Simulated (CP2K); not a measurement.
# CH4AlClO (SMILES C[O][AlH][Cl]) at PM6

What is the vertical ionisation energy of CH4AlClO at PM6? 

Program for the calculation: CP2K 2026.2.

11 further runs of the same task are left out: 6 that didn't finish, 5 set aside as unsound or not needed. Runs told in other sessions of the task aren't counted.

## (1) The molecule

CH4AlClO has 8 atoms, charge 0, and is taken as a singlet. As SMILES, `C[O][AlH][Cl]`. The coordinates come from a PBE0-D4/def2-TZVP relaxation. This is one conformer, not always the lowest.

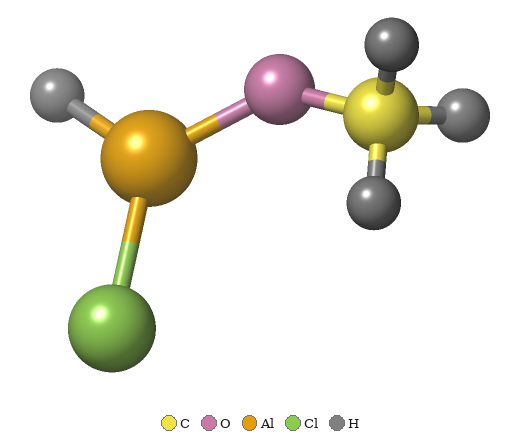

Viewed from a chosen angle; carbon yellow, oxygen pink, aluminium amber, chlorine green, hydrogen grey.

## (2) A single-point energy at PM6

File gas.inp:

```
&FORCE_EVAL
  METHOD QS
  &DFT
    &QS
      METHOD PM6
      EPS_DEFAULT 1.0E-10
      &SE
        &COULOMB
          CUTOFF [angstrom] 50
          RC_RANGE [angstrom] 0
        &END COULOMB
        &EXCHANGE
          CUTOFF [angstrom] 50
          RC_RANGE [angstrom] 0
        &END EXCHANGE
      &END SE
    &END QS
    &POISSON
      PERIODIC NONE
      POISSON_SOLVER ANALYTIC
    &END POISSON
    &SCF
      SCF_GUESS ATOMIC
      EPS_SCF 1.0E-06
      MAX_SCF 30
      &OT
        MINIMIZER DIIS
        PRECONDITIONER FULL_ALL
      &END OT
      &OUTER_SCF
        EPS_SCF 1.0E-06
        MAX_SCF 5
      &END OUTER_SCF
    &END SCF
    ! extra output
    &PRINT
      &MOMENTS
        PERIODIC F
        REFERENCE COM
        MAX_MOMENT 1
      &END MOMENTS
      &MO_CUBES
        NLUMO 1
        NHOMO -1
        WRITE_CUBE F
      &END MO_CUBES
      &HIRSHFELD OFF
      &END HIRSHFELD
    &END PRINT
  &END DFT
  &SUBSYS
    ! box in angstrom
    &CELL
      ABC 12.9 14.6 12.1
      PERIODIC NONE
    &END CELL
    &COORD
      C      0.132200     1.250600     0.263000
      O      0.645300     0.052000    -0.246000
      Al     0.103400    -1.519700    -0.426600
      Cl    -1.829000    -2.007800     0.224400
      H      0.118400     2.012400    -0.522500
      H     -0.886500     1.136200     0.650000
      H      0.770200     1.612600     1.075000
      H      1.038000    -2.593300    -1.072900
    &END COORD
    &TOPOLOGY
      &CENTER_COORDINATES
      &END CENTER_COORDINATES
    &END TOPOLOGY
  &END SUBSYS
&END FORCE_EVAL
&GLOBAL
  PROJECT gas
  RUN_TYPE ENERGY
  PRINT_LEVEL MEDIUM
&END GLOBAL
```

Command:

```console
OMP_NUM_THREADS=1 cp2k.psmp gas.inp > gas.out
```

The program printed:

```text
CP2K| version string:                                       CP2K version 2026.2
[...]
 GLOBAL| Method name                                                        CP2K
[...]
 GLOBAL| Run type                                                         ENERGY
[...]
                             - Atoms:                                          8
[...]
                             - Spherical basis functions:                     30
[...]
 Number of electrons:                                                         24
[...]
     1 OT DIIS     0.15E+00    0.0     0.26831114       -24.5414993711 -2.45E+01
[...]
     7 OT DIIS     0.15E+00    0.0     0.00000035       -28.5045533127 -1.41E-10
  *** SCF run converged in     7 steps ***
  Core-core repulsion energy [eV]:                           1231.29059644281483
  Core Hamiltonian energy [eV]:                             -1273.28320275458395
  Two-electron integral energy [eV]:                        -1467.31147108194955
  Electronic energy [eV]:                                   -2006.93893829555850
  Total energy [eV]:                                         -775.64834185274378
  Atomic reference energy [eV]:                               772.02280784157517
  Heat of formation [kcal/mol]:                               -83.60680710488295
[...]
 SE_DIPOLE| Moment [Debye]         -1.13454713      -1.20631413       0.14902913
 SE_DIPOLE| Derivative [a.u.]       0.00000000       0.00000000       0.00000000
 *** WARNING in qs_scf_post_se.F:140 :: Printing of MO cube files not ***
 *** implemented for Semi-Empirical method.                           ***
 ENERGY| Total FORCE_EVAL ( QS ) energy [hartree]            -28.504553312743759
[...]
```

It took 1.8 s on 1 thread of Intel Xeon Platinum 8175M at 2.50GHz (Skylake/Cascade Lake), shared host; peak memory 0.26 GiB.

## (3) The doublet cation

File calc.inp:

```
&global
 project_name calc
 run_type ENERGY
 print_level MEDIUM
&end global

&force_eval
 method QS
 &dft
  charge 1
  multiplicity 2
  uks T
  &qs
   method PM6
   eps_default 1.0E-10
   &se
    &coulomb
     cutoff [angstrom] 50
     rc_range [angstrom] 0
    &end coulomb
    &exchange
     cutoff [angstrom] 50
     rc_range [angstrom] 0
    &end exchange
   &end se
  &end qs
  ! no periodic images
  &poisson
   periodic NONE
   poisson_solver ANALYTIC
  &end poisson
  ! self-consistent field
  &scf
   scf_guess ATOMIC
   eps_scf 1.0E-06
   max_scf 30
   &ot
    minimizer DIIS
    preconditioner FULL_ALL
   &end ot
   &outer_scf
    eps_scf 1.0E-06
    max_scf 5
   &end outer_scf
  &end scf
  &print
   &moments
    periodic F
    reference COM
    max_moment 1
   &end moments
   &mo_cubes
    nlumo 1
    nhomo -1
    write_cube F
   &end mo_cubes
   &hirshfeld OFF
   &end hirshfeld
  &end print
 &end dft
 &subsys
  &cell
   abc 12.9 14.6 12.1
   periodic NONE
  &end cell
  &coord
   C      0.132200     1.250600     0.263000
   O      0.645300     0.052000    -0.246000
   Al     0.103400    -1.519700    -0.426600
   Cl    -1.829000    -2.007800     0.224400
   H      0.118400     2.012400    -0.522500
   H     -0.886500     1.136200     0.650000
   H      0.770200     1.612600     1.075000
   H      1.038000    -2.593300    -1.072900
  &end coord
  &topology
   &center_coordinates
   &end center_coordinates
  &end topology
 &end subsys
&end force_eval
```

Command:

```console
OMP_NUM_THREADS=1 cp2k.psmp calc.inp > calc.out
```

The program printed:

```text
CP2K| version string:                                       CP2K version 2026.2
[...]
 GLOBAL| Method name                                                        CP2K
[...]
 GLOBAL| Run type                                                         ENERGY
[...]
                             - Atoms:                                          8
[...]
                             - Spherical basis functions:                     30
[...]
 Number of electrons:                                                         12
[...]
     1 OT DIIS     0.15E+00    0.0     0.13359963       -24.1313714616 -2.41E+01
[...]
    22 OT DIIS     0.15E+00    0.0     0.00000070       -28.1231229215 -6.86E-10
  *** SCF run converged in    22 steps ***
  Core-core repulsion energy [eV]:                           1231.29059644281483
  Core Hamiltonian energy [eV]:                             -1228.19137408149413
  Two-electron integral energy [eV]:                        -1536.73663084494615
  Electronic energy [eV]:                                   -1996.55968950396732
  Total energy [eV]:                                         -765.26909306115249
  Atomic reference energy [eV]:                               772.02280784157517
  Heat of formation [kcal/mol]:                               155.74437507653849
[...]
 SE_DIPOLE| Moment [Debye]         -4.74685655      -6.32506191       0.30794945
 SE_DIPOLE| Derivative [a.u.]       0.00000000       0.00000000       0.00000000
 *** WARNING in qs_scf_post_se.F:140 :: Printing of MO cube files not ***
 *** implemented for Semi-Empirical method.                           ***
 ENERGY| Total FORCE_EVAL ( QS ) energy [hartree]            -28.123122921466891
[...]
```

Wall time 2.7 s (1 thread of Intel Xeon Platinum 8175M at 2.50GHz (Skylake/Cascade Lake), shared host); peak memory 0.26 GiB.

## (4) Summary of results

At PM6:

| quantity | value |
| --- | --- |
| singlet CH4AlClO: total energy | -28.50455 Eh |
| singlet CH4AlClO: dipole moment | 1.66 D |
| singlet CH4AlClO: heat of formation | -83.6 kcal/mol |
| doublet cation: total energy | -28.12312 Eh |
| doublet cation: heat of formation | 155.7 kcal/mol |
| vertical ionisation energy (to the doublet cation) | 10.379 eV |

**Reading.** Removing an electron at fixed nuclei costs 10.38 eV (1001 kJ/mol).
